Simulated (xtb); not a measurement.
# C3H4ClF+ (SMILES C[CH+][C](F)Cl): GFN0-xTB

Aim: the vertical doublet–quartet gap of C3H4ClF+ at GFN0-xTB, from 2 runs. 

The calculation is run with xtb 6.7.1.

1 further run of the same task is left out (set aside as unsound or not needed).

## Step 1: The structure to begin with

C3H4ClF+: 9 atoms, total charge +1, spin state doublet. As SMILES, `C[CH+][C](F)Cl`. Geometry: relaxed at GFN2-xTB. This is one conformer, not always the lowest.

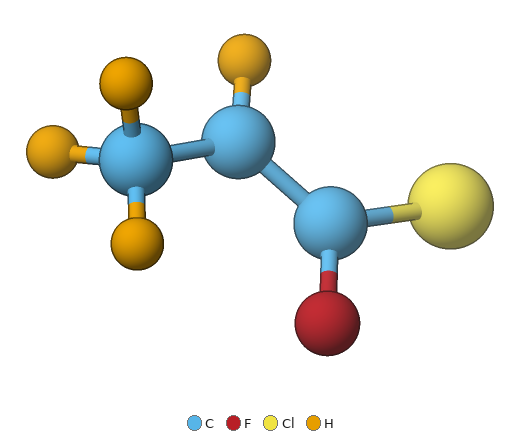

Viewed from a chosen angle; carbon blue, fluorine red, chlorine yellow, hydrogen amber.

## Step 2: Energy and forces at GFN0-xTB

geom.xyz

```xyz
9

C     -0.56762000    -1.00794000    -0.18248000
C     -0.28960000     0.33537000     0.27037000
C      0.90191000     0.99446000     0.03054000
F      1.85004000     0.39017000    -0.64394000
Cl     1.26606000     2.54547000     0.53678000
H     -0.86909000    -1.63791000     0.66940000
H      0.24836000    -1.47073000    -0.73282000
H     -1.49340000    -1.01929000    -0.77958000
H     -1.04667000     0.87040000     0.83173000
```

Command:

```console
xtb geom.xyz --gfn0 --grad -c 1 -u 1 --json --parallel 1 > geom.out
```

The program printed:

```text
* xtb version 6.7.1
[...]
[WARNING] Please study the warnings concerning your input carefully
-1- prog_main_parseArguments: The use of '--gfn0' is discouraged, please use '--gfn 0' next time
########################################################################
[...]
          :  # basis functions                  34          :
[...]
          :  # electrons                        29          :
[...]
 Zeroth order Hamiltonian       ...        0 min,  0.000 sec ( 14.085%)
[...]
         ::                     SUMMARY                     ::
         :::::::::::::::::::::::::::::::::::::::::::::::::::::
         :: total energy             -14.910922227240 Eh    ::
         :: gradient norm              0.045165073828 Eh/a0 ::
         :: HOMO-LUMO gap              3.938424671994 eV    ::
         ::.................................................::
         :: H0 energy                -16.429654567204 Eh    ::
         :: repulsion energy           0.158454895658 Eh    ::
         :: electrostat energy         1.374672623721 Eh    ::
         :: -> Gsolv                   0.000000000000 Eh    ::
         ::    -> Gsasa                0.000000000000 Eh    ::
         ::    -> Gshift               0.000000000000 Eh    ::
         :: dispersion energy         -0.001839015922 Eh    ::
         :: short-range corr.         -0.012556163494 Eh    ::
         :: add. restraining           0.000000000000 Eh    ::
         :: total charge               1.000000000000 e     ::
         :::::::::::::::::::::::::::::::::::::::::::::::::::::
[...]
        15        1.0000           -0.3948406             -10.7442 (HOMO)
        16                         -0.2501061              -6.8057 (LUMO)
[...]
     #   Z          covCN         q      C6AA      α(0)
     1   6 C        3.754    -0.322    30.502     7.970
     2   6 C        2.919    -0.148    33.519     9.464
     3   6 C        2.662     0.489    20.006     7.295
     4   9 F        0.824    -0.168    10.957     3.813
     5  17 Cl       0.961     0.050    95.815    14.963
     6   1 H        0.923     0.274     0.790     1.390
     7   1 H        0.925     0.294     0.726     1.332
     8   1 H        0.923     0.274     0.790     1.390
     9   1 H        0.925     0.256     0.853     1.444
[...]
     #   Z sym  total        # sym  WBO       # sym  WBO       # sym  WBO
 ---------------------------------------------------------------------------
     1   6 C    3.975 --     2 C    1.098     7 H    0.977     6 H    0.934
                             8 H    0.934
     2   6 C    3.716 --     3 C    1.406     1 C    1.098     9 H    0.972
     3   6 C    3.771 --     2 C    1.406     5 Cl   1.177     4 F    1.154
     4   9 F    1.435 --     3 C    1.154     5 Cl   0.144
     5  17 Cl   1.450 --     3 C    1.177     4 F    0.144
     6   1 H    0.987 --     1 C    0.934
     7   1 H    0.989 --     1 C    0.977
     8   1 H    0.987 --     1 C    0.934
     9   1 H    0.986 --     2 C    0.972
 ---------------------------------------------------------------------------
[...]
          | TOTAL ENERGY              -14.910922227240 Eh   |
          | GRADIENT NORM               0.045165073828 Eh/α |
          | HOMO-LUMO GAP               3.938424671994 eV   |
           -------------------------------------------------
[...]
```

Standard error:

```text
normal termination of xtb
```

Run time: 0.042 s. Hardware: 1 thread of Intel Xeon Platinum 8259CL at 2.50GHz (Skylake/Cascade Lake), shared host.

## Step 3: The quartet at the same level

in.coord

```
$coord angs
    -0.5676200    -1.0079400    -0.1824800  C
    -0.2896000     0.3353700     0.2703700  C
     0.9019100     0.9944600     0.0305400  C
     1.8500400     0.3901700    -0.6439400  F
     1.2660600     2.5454700     0.5367800  Cl
    -0.8690900    -1.6379100     0.6694000  H
     0.2483600    -1.4707300    -0.7328200  H
    -1.4934000    -1.0192900    -0.7795800  H
    -1.0466700     0.8704000     0.8317300  H
$end
```

Command:

```console
xtb in.coord -c 1 -u 3 --gfn 0 --grad > in.out
```

The program printed:

```text
* xtb version 6.7.1
[...]
          :  # basis functions                  34          :
[...]
          :  # electrons                        29          :
[...]
 Zeroth order Hamiltonian       ...        0 min,  0.000 sec ( 13.918%)
[...]
         ::                     SUMMARY                     ::
         :::::::::::::::::::::::::::::::::::::::::::::::::::::
         :: total energy             -14.726390778898 Eh    ::
         :: gradient norm              0.138530596375 Eh/a0 ::
         :: HOMO-LUMO gap              1.395847511100 eV    ::
         ::.................................................::
         :: H0 energy                -16.245123118862 Eh    ::
         :: repulsion energy           0.158454895658 Eh    ::
         :: electrostat energy         1.374672623721 Eh    ::
         :: -> Gsolv                   0.000000000000 Eh    ::
         ::    -> Gsasa                0.000000000000 Eh    ::
         ::    -> Gshift               0.000000000000 Eh    ::
         :: dispersion energy         -0.001839015922 Eh    ::
         :: short-range corr.         -0.012556163494 Eh    ::
         :: add. restraining           0.000000000000 Eh    ::
         :: total charge               1.000000000000 e     ::
         :::::::::::::::::::::::::::::::::::::::::::::::::::::
[...]
        16        1.0000           -0.2501061              -6.8057 (HOMO)
        17                         -0.1988097              -5.4099 (LUMO)
[...]
     #   Z          covCN         q      C6AA      α(0)
     1   6 C        3.754    -0.322    30.502     7.970
     2   6 C        2.919    -0.148    33.519     9.464
     3   6 C        2.662     0.489    20.006     7.295
     4   9 F        0.824    -0.168    10.957     3.813
     5  17 Cl       0.961     0.050    95.815    14.963
     6   1 H        0.923     0.274     0.790     1.390
     7   1 H        0.925     0.294     0.726     1.332
     8   1 H        0.923     0.274     0.790     1.390
     9   1 H        0.925     0.256     0.853     1.444
[...]
     #   Z sym  total        # sym  WBO       # sym  WBO       # sym  WBO
 ---------------------------------------------------------------------------
     1   6 C    3.974 --     2 C    1.091     7 H    0.977     6 H    0.936
                             8 H    0.936
     2   6 C    3.314 --     1 C    1.091     3 C    1.018     9 H    0.969
     3   6 C    3.410 --     5 Cl   1.234     4 F    1.143     2 C    1.018
     4   9 F    1.471 --     3 C    1.143     5 Cl   0.197
     5  17 Cl   1.528 --     3 C    1.234     4 F    0.197
     6   1 H    0.998 --     1 C    0.936
     7   1 H    0.988 --     1 C    0.977
     8   1 H    0.998 --     1 C    0.936
     9   1 H    0.986 --     2 C    0.969
 ---------------------------------------------------------------------------
[...]
          | TOTAL ENERGY              -14.726390778898 Eh   |
          | GRADIENT NORM               0.138530596375 Eh/α |
          | HOMO-LUMO GAP               1.395847511100 eV   |
           -------------------------------------------------
[...]
```

Standard error:

```text
normal termination of xtb
```

It took 0.038 s on 1 thread of Intel Xeon Platinum 8259CL at 2.50GHz (Skylake/Cascade Lake), shared host.

## Step 4: Summary of results

Level: GFN0-xTB.

```
                                        quantity         value
                           doublet: total energy  -14.91092 Eh
            doublet: HOMO energy (partly filled)     -10.74 eV
                            doublet: LUMO energy      -6.81 eV
                      doublet: dispersion energy  -4.83 kJ/mol
               doublet: largest force on an atom    1.254 eV/Å
         doublet: mean polarisability (D4 model)    49.1 bohr³
                           quartet: total energy  -14.72639 Eh
            quartet: HOMO energy (partly filled)      -6.81 eV
                            quartet: LUMO energy      -5.41 eV
                      quartet: dispersion energy  -4.83 kJ/mol
               quartet: largest force on an atom    5.433 eV/Å
         quartet: mean polarisability (D4 model)    49.1 bohr³
vertical energy of the quartet above the doublet      5.021 eV
```

**Reading.** The method runs without spin polarisation, so open shells lack the exchange term that lowers high spin: such gaps come out too high and can have the wrong sign. The largest force (doublet) is 1.25 eV/Å: the shape isn't a stationary point for this species at this level. At this shape the quartet lies 5.02 eV (116 kcal/mol) above the doublet.
